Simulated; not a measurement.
# 1T-CoCl₂ under 1T-VTe₂: electron bands by spin

1T-CoCl₂ under 1T-VTe₂, with a = 3.503 Å in the plane. Calculated with the PBEsol+U functional (a plane-wave cutoff of 420 eV and 18 × 18 × 1 k-points). The cell of 6 atoms carries a moment of 4.56 μB. Zero is the Fermi level, the same for both spins.

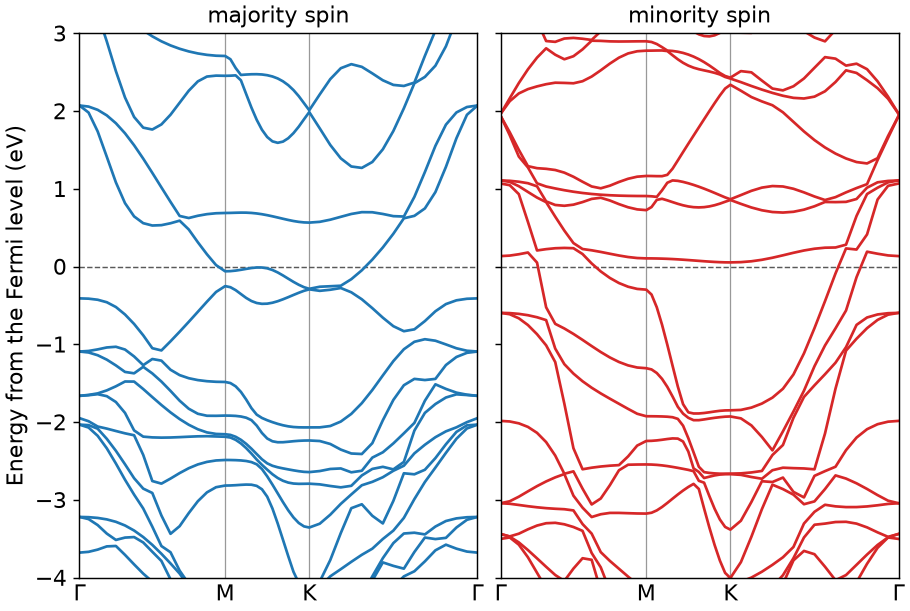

One majority band crosses the Fermi level. Two minority bands cross the Fermi level. The bands are those of this one magnetic state; whether another order of the moments lies lower isn't tested here. Spin–orbit coupling is left out.

Run time: 11 min on 4 threads of Arm Neoverse V1, shared host (SCF, bands and DOS, PBEsol+U-D3(BJ), spin-polarised, VCoTe2Cl2, 6 atoms, k-mesh 18×18×1, cutoff 420 eV).
